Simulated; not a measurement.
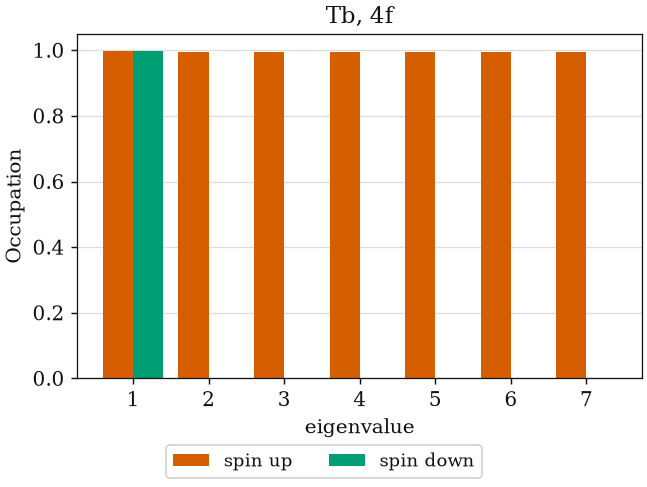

Eigenvalues of the local occupation matrix of the f shell (Löwdin-orthogonalised atomic projectors). System: Tb, space group P6_3/mmc, 2 atoms in the cell, hcp type. Computed with an electronic-structure code: DFT PBE+U, scalar-relativistic, plane waves, PAW, Ueff = 6 eV on Tb f, spin-polarised, 5×5×3 k mesh, 420 eV cutoff, Gaussian smearing of 0.05 eV.

Counting eigenvalues over 0.6 as filled, Tb has 8 filled f states (f⁸), 7 up and 1 down; the eigenvalues sum to 8.0.

The run may have settled in a state above the lowest, so this need not be the ground state. The k mesh is coarse for this system. Spin-orbit coupling is left out, which matters for Tb.

The PBE+U single point behind this (2 atoms in its input) took 9.1 s on 4 threads (processor not recorded). The program was a development build.
